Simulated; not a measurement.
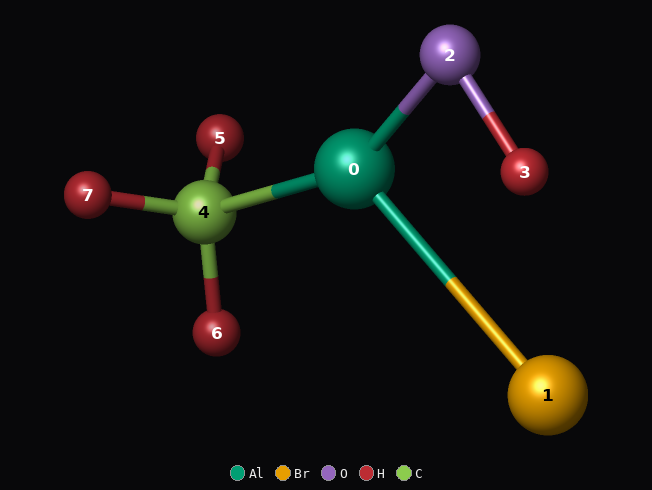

The picture shows the input geometry. Atoms are numbered from 0, in the order of the input.

The calculation was set up as follows.

```yaml
crystal:
  periodic: [false, false, false]
  atoms:
    - {symbol: Al, position_ang: [-0.403246, -0.127634, -0.337467]}
    - {symbol: Br, position_ang: [1.310401, -1.318274, -2.224835]}
    - {symbol: O, position_ang: [-1.584728, -0.566359, -1.441188]}
    - {symbol: H, position_ang: [-0.663318, -1.032295, -2.178291]}
    - {symbol: C, position_ang: [0.233628, 0.645870, 1.304034]}
    - {symbol: H, position_ang: [-0.273856, 0.207971, 2.177858]}
    - {symbol: H, position_ang: [1.315417, 0.456280, 1.388228]}
    - {symbol: H, position_ang: [0.065601, 1.734441, 1.311560]}
basis:
  gaussian: {orbitals: def2-SVP}
hamiltonian: {xc: pbe0, dispersion: d4}
saddle:
  f_tol: 0.03
  max_steps: 150
  mode_guess:
    - [-0.6091, 0.4232, 0.6708]
    - [-0.3803, -0.2798, -0.6475]
    - [-0.7263, 0.3673, 0.5810]
    - [1.7157, -0.5106, -0.6044]
    - [0.0000, 0.0000, 0.0000]
    - [0.0000, 0.0000, 0.0000]
    - [0.0000, 0.0000, 0.0000]
    - [0.0000, 0.0000, 0.0000]
```

What the program printed (its end):

```
mean field -79764.36601633 eV, -2931.2863848709 hartree, gradient 1.2e-6 eV, S^2 0.000000; 0 other end points of the search recorded, 0 dependent functions left out
the calculation of the forces begins
reference -79764.36605387 eV, -2931.2863862506 hartree; 33, 33 occupied and 65, 65 virtual orbitals, 1010 factors
these checks for a lower state are left out or cut short: stability, starts, cluster_reference, orbital_swaps, neighbouring_geometries, increment
1010 factors; integrals over basis functions are off by at most 5.1e-4 eV
mean field -79764.36574860 eV, -2931.2863750322 hartree, gradient 1.4e-6 eV, S^2 0.000000; 0 other end points of the search recorded, 0 dependent functions left out
the calculation of the forces begins
reference -79764.36578616 eV, -2931.2863764122 hartree; 33, 33 occupied and 65, 65 virtual orbitals, 1010 factors
saddle step  37: F+E_penalty+E_count = -79764.44248834 eV  max|allowed force component| = 2.970e-2 eV/Å  curvature = -0.0027 eV/Å²  mode residual = 3.20e-1 eV/Å²  Δτ_max = 0.0482 Å  (15 rotations, 23 force calls, 350 SCF iters)  cluster: 3 rotations left out, max|force component along them| = 7.494e-8 eV/Å
Error: the saddle search stopped after 37 steps at a force within `saddle.f_tol`, on a geometry that it can call neither a saddle nor a minimum. The deciding curvature is -0.003 ± 0.012 eV/Å² (`saddle.curvature_tol` = 5.0e-2) with a residual of 3.20e-1 eV/Å² (`saddle.rotation.residual_tol` = 1.0e-1); the other curvature read beside it is +0.018 ± 0.213 eV/Å². A curvature within its tolerance of zero comes of noisy forces (tighten `saddle.dr2_threshold` and, under a hybrid functional on plane waves, `saddle.exx_energy_threshold`; in a Gaussian basis set `accuracy: high`), of a flat stretch of a valley (tighten `saddle.f_tol`), or of solves that end off the electron count, as they can under `cold` smearing where the levels leave a gap (set `scf.occupations.method` to `fixed`, `gaussian`, `fermi_dirac` or, not under a hybrid functional, `methfessel_paxton`). For a residual above its tolerance raise `saddle.rotation.max_rotations` and `saddle.rotation.max_unguided_rotations`, or loosen `saddle.rotation.residual_tol` where the forces' noise keeps it out of reach. The ± is a reading's asymmetry, taken as the error of a positive curvature. Such a curvature stays undecided where it or the other curvature read, less its own ±, is not over `saddle.curvature_tol`. A negative one must be confirmed at half of `saddle.amplitude`, with the atoms moved between the exchange–correlation grid's points (not under `hamiltonian.xc: hf`) and by an estimate at the nearby stationary point. Where `saddle.amplitude` is far under its default, raise it towards the default first. Otherwise see `saddle.amplitude`. From 24 of its steps this search moved with no negative curvature along its mode to follow. A search started from a geometry of this one does not count those moves and, where it converges, warns only of its own. With `saddle.order_check` unset, a search from the last step can check the order less strictly than this one. `saddle.order_check: true` asks for the full check and warns where it cannot tell
F+E_penalty+E_count at the last step = -79764.44248834 eV
to start another search from the last step: its geometry and its mode (saddle.mode_guess, Cartesian), with saddle.order_check: true (the message says why):
  atoms:
    - { symbol: Al, position_ang: [-1.66144368, 0.58571868, 0.76446163] }
    - { symbol: Br, position_ang: [2.54320921, -2.35512512, -3.97794983] }
    - { symbol: O, position_ang: [-3.05267190, 0.34931696, 0.00212933] }
    - { symbol: H, position_ang: [1.13541169, -2.28277142, -4.16735182] }
    - { symbol: C, position_ang: [0.00989182, 0.88058246, 1.70256843] }
    - { symbol: H, position_ang: [-0.04749672, 0.47327439, 2.72390904] }
    - { symbol: H, position_ang: [0.84636310, 0.39118297, 1.18017273] }
    - { symbol: H, position_ang: [0.22663548, 1.95782109, 1.77195950] }
  mode_guess:
    - [-0.19998349, 0.13989778, 0.22650790]
    - [0.32778142, -0.21292515, -0.33499423]
    - [-0.32184473, 0.25311258, 0.41985400]
    - [0.32639320, -0.19956488, -0.31852879]
    - [-0.05628553, 0.01897302, 0.02508910]
    - [0.04207319, 0.01540338, 0.02939052]
    - [-0.13938142, -0.01946133, -0.06814172]
    - [0.02124735, 0.00456459, 0.02082323]
  order_check: true
```

The run did not converge.

Time and hardware: the run behind this (8 atoms in its input) lasted 3.1 min of wall time on 4 threads (processor not recorded). The program was a development build.
